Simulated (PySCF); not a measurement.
# NMR shielding calculation of C$_{3}$H$_{7}$FSi

- system: C$_{3}$H$_{7}$FSi
- method: GIAO PBE0/IGLO-III NMR shielding, non-relativistic, gas phase (PySCF 2.14.0)

The geometry comes from this level: PBE0-D3(BJ)/def2-SVP. Figures and captions count atoms from 1; the log counts them from 0 in places.

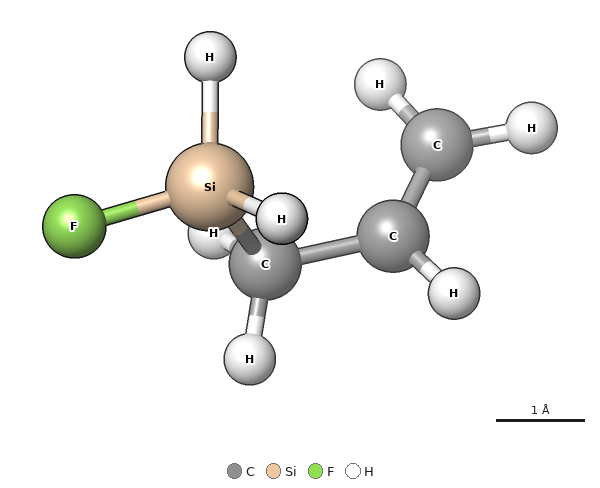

*The structure as given in the input (ball-and-stick view, seen at a tilt).*

**Input**
```
{"job": {"kind": "nmr", "xc": "PBE0", "basis": "IGLO-III", "pop": true}, "charge": 0, "multiplicity": 1}
C      2.154003     0.409069    -0.256777
C      1.380214     0.011532     0.757601
C      0.155886    -0.838056     0.630582
Si    -1.316697     0.298742     0.387333
F     -2.696383    -0.569042     0.413500
H      1.965630     0.083026    -1.285185
H      3.011109     1.066351    -0.092550
H      1.613415     0.374566     1.766285
H     -0.008539    -1.457729     1.526777
H      0.216367    -1.515431    -0.236954
H     -1.226242     0.970539    -0.938705
H     -1.388979     1.305087     1.484253
```

The first line tells a small driver script what to run in PySCF; the rest is the geometry in Å.

Launch command:
```bash
OMP_NUM_THREADS=1 python <driver script> task.json out
```

**Log**
```
coarse grid: 10312 points
cycle   1  E = -507.5670354527  dE =  2.327e-01  |g| = 6.289e-01  |ddm| = 2.301e+00
cycle   2  E = -507.4970351421  dE =  7.000e-02  |g| = 9.405e-01  |ddm| = 7.345e-01
cycle   3  E = -507.6361797008  dE = -1.391e-01  |g| = 8.980e-02  |ddm| = 4.392e-01
cycle   4  E = -507.6374638854  dE = -1.284e-03  |g| = 3.608e-02  |ddm| = 6.388e-02
cycle   5  E = -507.6377596185  dE = -2.957e-04  |g| = 5.892e-03  |ddm| = 2.388e-02
cycle   6  E = -507.6377645984  dE = -4.980e-06  |g| = 3.381e-03  |ddm| = 4.468e-03
cycle   7  E = -507.6377674316  dE = -2.833e-06  |g| = 4.792e-04  |ddm| = 1.786e-03
final grid: 94760 points
cycle   8  E = -507.6432694567  dE = -7.356e-05  |g| = 6.080e-03  |ddm| = 4.147e-02
cycle   9  E = -507.6432671142  dE =  2.342e-06  |g| = 6.545e-03  |ddm| = 7.670e-03
cycle  10  E = -507.6432781059  dE = -1.099e-05  |g| = 3.670e-04  |ddm| = 4.056e-03
cycle  11  E = -507.6432781226  dE = -1.665e-08  |g| = 2.728e-04  |ddm| = 3.346e-04
cycle  12  E = -507.6432781384  dE = -1.582e-08  |g| = 7.421e-05  |ddm| = 1.515e-04
cycle  13  E = -507.6432781397  dE = -1.295e-09  |g| = 1.061e-05  |ddm| = 4.446e-05
cycle  14  E = -507.6432781397  dE = -2.547e-11  |g| = 4.300e-06  |ddm| = 7.692e-06
```

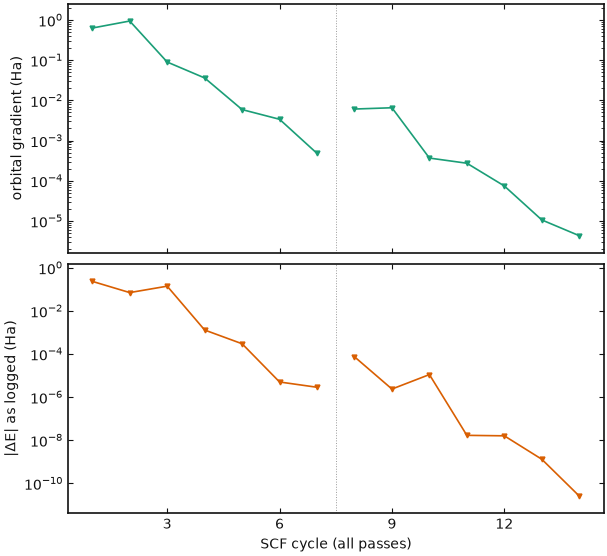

*Convergence of the self-consistent field: orbital gradient and size of the energy change against the SCF cycle. The dotted line marks the change from a coarse to the final integration grid.*

The first 7 cycles use a coarse grid, the final grid takes over at cycle 8, and the field converges after 14 cycles in all.

```
converged SCF energy = -507.6432781397

GIAO shielding tensors (ppm)
atom      isotropic    diamagn.    paramagn.     s11        s22        s33       span
  0 C       56.691     253.481    -196.790    -61.288     76.142    155.218    216.507
  1 C       45.237     250.515    -205.278    -77.534     53.713    159.532    237.066
  2 C      160.782     251.310     -90.528    136.834    155.387    190.125     53.291
  3 Si     352.856     885.623    -532.766    317.433    334.058    407.077     89.644
  4 F      371.993     471.032     -99.040    346.042    370.681    399.254     53.212
  5 H       26.068      32.070      -6.001     22.526     25.574     30.105      7.579
  6 H       26.001      28.955      -2.954     23.075     25.270     29.658      6.583
  7 H       25.375      29.572      -4.197     23.271     25.215     27.639      4.368
  8 H       29.369      28.792       0.577     25.946     27.910     34.252      8.305
  9 H       29.172      30.674      -1.502     25.955     28.193     33.369      7.413
 10 H       26.486      30.427      -3.940     23.601     25.734     30.124      6.522
 11 H       26.419      29.590      -3.171     23.321     25.526     30.409      7.087
```

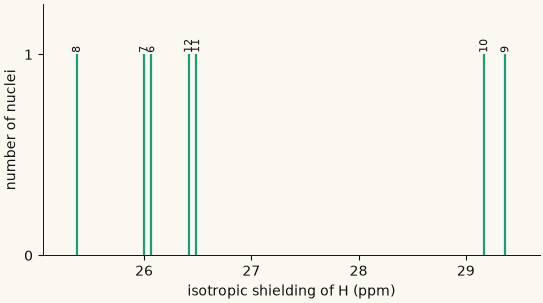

*Isotropic shieldings of the hydrogen nuclei in this fixed geometry, labelled by atom number; shielding grows to the right, so chemical shift grows to the left.*

The least shielded is H8 (25.4 ppm), the most shielded H9 (29.4 ppm).

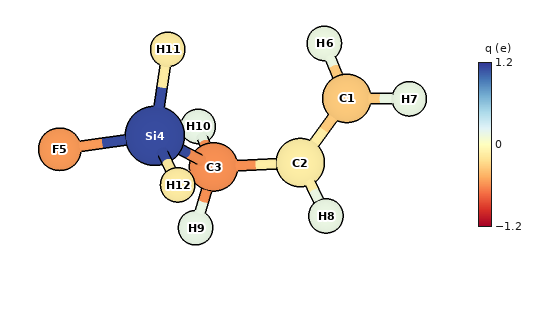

*IAO charges, as the colour of each atom (ball-and-stick view, seen at a tilt; atoms are numbered from 1 in the order of the input).*

By element: C −0.59 to −0.13, Si +1.11, F −0.55 and H −0.15 to +0.17 e.

**Summary**

```json
{"quantity": "outcome", "value": "converged"}
{"quantity": "total energy", "value": "−507.643278 hartree"}
{"quantity": "HOMO", "value": "−7.41 eV"}
{"quantity": "LUMO", "value": "−0.30 eV"}
{"quantity": "dipole moment", "value": "1.53 D"}
{"quantity": "isotropic shielding, C", "value": "45.2 to 160.8 ppm"}
{"quantity": "isotropic shielding, Si", "value": "352.9 ppm"}
{"quantity": "isotropic shielding, F", "value": "372.0 ppm"}
{"quantity": "isotropic shielding, H", "value": "25.4 to 29.4 ppm"}
{"quantity": "hardware", "value": "1 CPU thread, shared host"}
{"quantity": "wall time", "value": "23 s"}
{"quantity": "peak memory", "value": "0.97 GiB"}
```

Hardware: one thread of Arm Neoverse V1. The machine was shared with other jobs.
